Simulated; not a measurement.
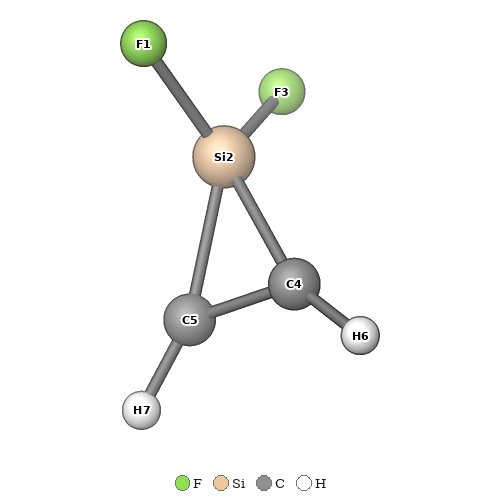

The system is C₂H₂F₂Si (SMILES F[Si]1(F)C=C1) with the probe H2O; the picture shows it without the atoms that are moved over the map. 
- The probe is moved over a plane parallel to the molecule's main plane, 3.14 Å above it.
- Coordinates scanned: (1) x of the probe's H atom; (2) y of the probe's H atom.
- Nothing is relaxed (molecule and probe rigid, the probe upright with H nearest the plane).
- The grid has 13 × 9 points.
- Points are written as (first, second).
- Energies are in kJ/mol, from molecule and probe far apart, each relaxed in its own basis (no counterpoise correction).
- Level of theory: RKS PBE-D4/def2-SVPD.

Range: x of the probe's H atom from −3.72 to 3.72 Å; y of the probe's H atom from −2.48 to 2.48 Å.

What landscape does the calculation give?

Answer. The lowest grid point is at (0.62 Å, 0.00 Å), −4.38 kJ/mol from molecule and probe far apart, each relaxed in its own basis (no counterpoise correction). The bottom of the well lies between grid points, at about (0.39 Å, 0.00 Å), about 0.2 kJ/mol lower on the interpolated surface. There are further wells near (−1.24 Å, 1.86 Å) (0.40 kJ/mol above the lowest at that grid point); (−1.24 Å, −1.86 Å) (0.40 kJ/mol above the lowest at that grid point). The highest grid point, (2.48 Å, 0.00 Å), lies 8.26 kJ/mol above the lowest. On the interpolated surface the easiest way out of the lowest well to the well at about (−1.52 Å, −1.92 Å) passes a barrier of about 0.86 kJ/mol, counted from the interpolated bottom of the well. Fitted over the points near the minimum, the curvatures are about 0.013 and 0.069 eV/Å² along the soft and the stiff direction.

```tsv
y of the probe's H atom ↓, x of the probe's H atom →	−3.72	−3.10	−2.48	−1.86	−1.24	−0.62	0.00	0.62	1.24	1.86	2.48	3.10	3.72
2.48	−2.01	−2.55	−3.11	−3.52	−3.58	−3.30	−2.88	−2.45	−2.03	−1.63	−1.28	−0.96	−0.66
1.86	−2.24	−2.87	−3.50	−3.94	−3.98	−3.77	−3.55	−3.27	−2.65	−1.89	−1.40	−1.14	−0.88
1.24	−2.31	−2.88	−3.39	−3.62	−3.51	−3.53	−3.90	−3.87	−2.60	−0.91	−0.22	−0.45	−0.77
0.62	−2.28	−2.71	−2.96	−2.85	−2.56	−2.93	−4.05	−4.20	−1.97	1.30	2.38	1.00	−0.50
0.00	−2.26	−2.62	−2.73	−2.45	−2.08	−2.66	−4.15	−4.38	−1.78	2.50	3.88	1.62	−0.62
−0.62	−2.28	−2.71	−2.96	−2.85	−2.56	−2.93	−4.06	−4.20	−1.98	1.30	2.38	0.99	−0.50
−1.24	−2.31	−2.88	−3.38	−3.61	−3.51	−3.52	−3.90	−3.87	−2.61	−0.92	−0.23	−0.45	−0.78
−1.86	−2.24	−2.86	−3.50	−3.94	−3.98	−3.76	−3.55	−3.27	−2.65	−1.89	−1.40	−1.14	−0.88
−2.48	−2.01	−2.55	−3.11	−3.51	−3.57	−3.30	−2.87	−2.45	−2.04	−1.63	−1.28	−0.97	−0.66
```

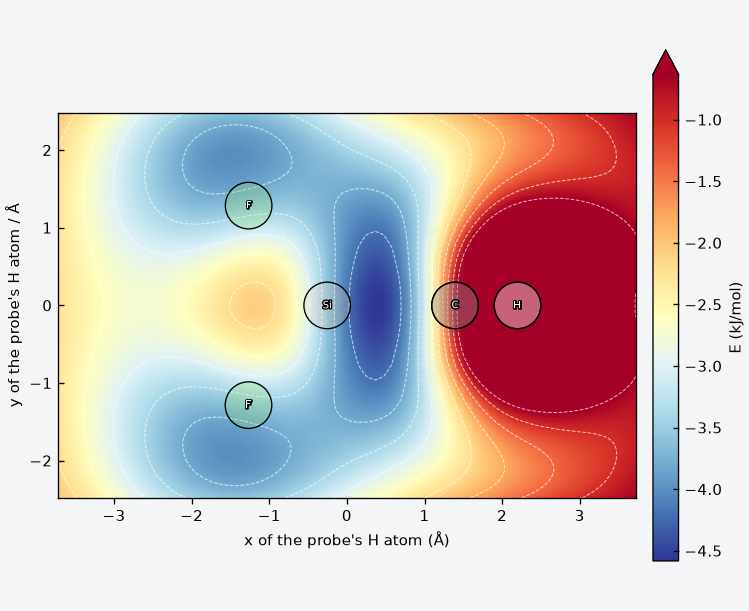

Drawn: a smooth colour map with a few white contour lines, labelled circles for the molecule's atoms, projected on the plane, one colour for all values above the top of the scale. Between grid points the surface is interpolated.

Each point was launched as `dft run input.yaml --threads 1 --pin off --max-ram 2560MiB --backend cpu --events-out ev --progress --plain --runs-dir out`. Time for the 117 points that were run: 14 min on 1 thread of Arm Neoverse V1, with other jobs on the host.
